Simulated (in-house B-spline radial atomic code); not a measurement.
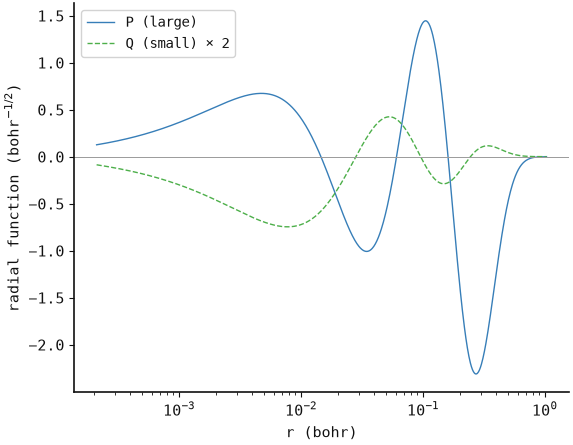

Am⁶³⁺ (Z = 95, 32 electrons); electrons: [Ar] 3d10 4s2 4p2 (open shells shared over both j by 2j + 1). All numbers are computed, not measured: Dirac-Hartree-Fock, average of configuration, Fermi nucleus, basis-set limit (an in-house B-spline radial code).

The plot shows the large and small radial components of one occupied spinor.

### Which spinor (n, l, j) is it?

It is 4s1/2. The spinor has κ = −1: the large component has l = 0 and 3 radial nodes (r = 0.0146, 0.0608 and 0.161 bohr), the small one has l = 1. The small component carries 0.53 % of the norm; ⟨r⟩ = 0.274 bohr and the eigenvalue is −4814 eV. The nodes of P give n − l − 1 and its extent picks the shell; Q has as many nodes as P for κ < 0 and one more for κ > 0.

Run time: a run of the calculation behind this took 0.99 s on one thread (processor not recorded).
